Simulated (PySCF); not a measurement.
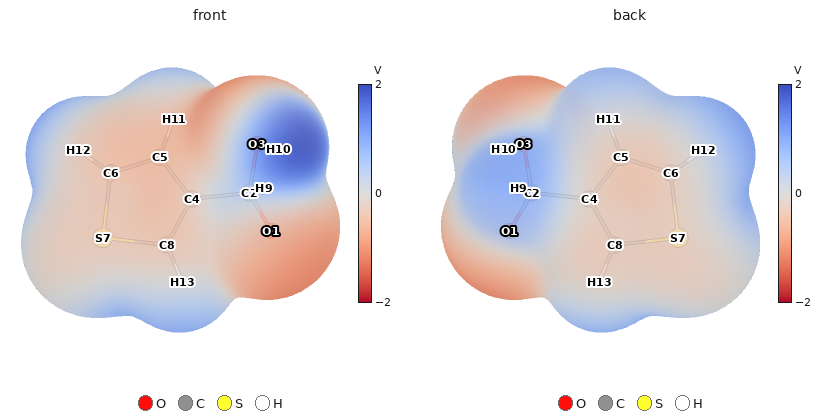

Figure 1: C$_{5}$H$_{5}$O$_{2}$S (SMILES [O][C@H](O)c1ccsc1) (doublet). The molecular electrostatic potential painted on the density surface at 0.001 e/bohr³, seen from the front and from behind; red is negative and blue positive.

Geometry: GFN2-xTB.

The calculation used UKS B3LYP, pcH-1 on C H O S, non-relativistic, mean-field spin-orbit, GIAO in PySCF.

Input

```
{"job": {"kind": "epr", "basis": "pcH-1"}, "charge": 0, "multiplicity": 2}
O     -2.206292     1.146295     0.095709
C     -1.522803     0.114756    -0.212720
O     -1.938006    -1.114836     0.323907
C      0.012895     0.235054    -0.078399
C      0.890000    -0.875773    -0.151467
C      2.178363    -0.507770     0.043935
S      2.339611     1.192514     0.290976
C      0.649995     1.418055     0.126452
H     -1.536421    -0.048484    -1.340481
H     -2.685259    -0.939983     0.910935
H      0.551309    -1.882294    -0.309651
H      3.052486    -1.127059     0.065873
H      0.209734     2.390013     0.217203
```

Run with:

```sh
OMP_NUM_THREADS=1 python probes_run.py task.json out
```

Which sites attract a positive test charge, and which a negative one?

A positive charge is drawn to the negative regions and a negative charge to the positive ones. The most negative region (about −1.1 V) lies over O1, the most positive (about +1.8 V) over H10. O1 is a likely acceptor of a hydrogen bond.

The PySCF run behind this (13 atoms in its input) needed 77 s on one thread of Arm Neoverse V2, with a peak memory of 1 GiB. The host was shared with other jobs, which can slow a run.
